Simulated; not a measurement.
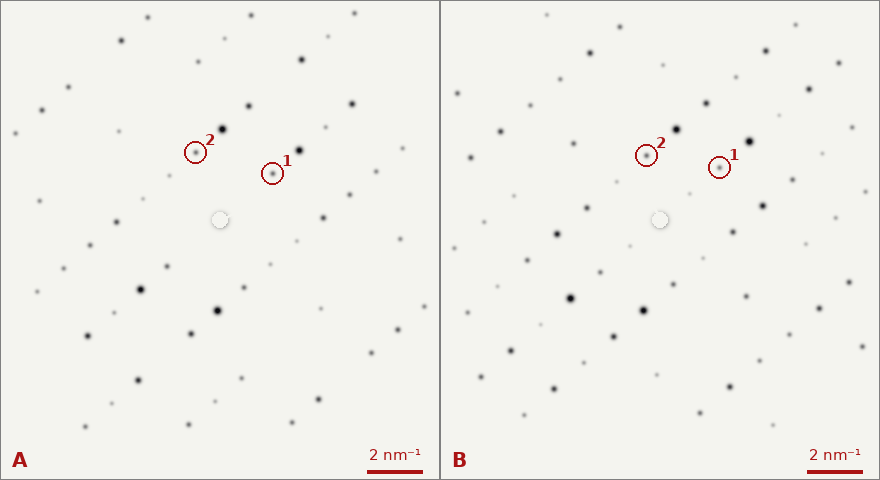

Kinematic electron diffraction patterns (300 kV, B = 0.5 Å², same scale) along [011] of the run's own cell, for the start and the end of one relaxation of Sr3Y4P4 with DFT, PAW plane waves, r2scan. k mesh 4×4×4. The start is a generated model structure, and the relaxation ends in the nearest stationary point of its symmetry, not necessarily the ground state. Spot 1 is 0 -2 2 and spot 2 is 1 -1 1 in both.

Start structure:

```yaml
crystal:
  lattice:
    - [0.00000, 4.94492, 0.00000]
    - [0.00000, 0.00000, 7.59978]
    - [8.02537, 2.47246, -3.79989]
  atoms:
    - { symbol: Sr, position: [0.50000, 0.00000, 0.00000] }
    - { symbol: P, position: [0.00000, 0.31200, 0.00000] }
    - { symbol: P, position: [0.00000, 0.68800, 0.00000] }
    - { symbol: P, position: [0.28800, 0.21200, 0.42400] }
    - { symbol: P, position: [0.71200, 0.78800, 0.57600] }
    - { symbol: Sr, position: [0.36900, 0.63100, 0.26200] }
    - { symbol: Sr, position: [0.63100, 0.36900, 0.73800] }
    - { symbol: Y, position: [0.82000, 0.37000, 0.36000] }
    - { symbol: Y, position: [0.18000, 0.01000, 0.64000] }
    - { symbol: Y, position: [0.82000, 0.99000, 0.36000] }
    - { symbol: Y, position: [0.18000, 0.63000, 0.64000] }
```

Which pattern belongs to the start structure, and which to the relaxed one?

Answer. B is the start: its cell gives d(1) = 3.434 Å, d(2) = 4.145 Å and an angle of 60.5°. A is the relaxed structure, with d(1) = 3.873 Å (+12.8 %), d(2) = 3.801 Å (-8.3 %) and 68.4°.

Name reflections whose intensity changes strongly on relaxation.

Answer. 1 1 -1 goes from 14 to 0.45 % of the strongest spot; 1 2 -2 goes from 37 to 14 % of the strongest spot.

Summarise the relaxation behind the change.

Answer. The volume changed by -3.3 % to 26.51 Å³ an atom; with the mean shift removed, the atoms moved by up to 0.43 Å relative to the cell; the space group stayed Immm (No. 71); the free energy fell by 410 meV an atom. Relaxed cell: a = 4.200 Å, b = 8.934 Å, c = 9.207 Å, α = 119.02°, β = 76.82°, γ = 90.00°.

Time and hardware: the run behind this (11 atoms in its input) took 4.8 min of wall time on 2 threads of Arm Neoverse V2, with a peak memory of 1.6 GiB. Launch command: `dft run input.yaml --threads 2 --pin off --max-ram 2560MiB --backend cpu --events-out ev --progress --plain --runs-dir out`. The host was shared, and the program was a development build.
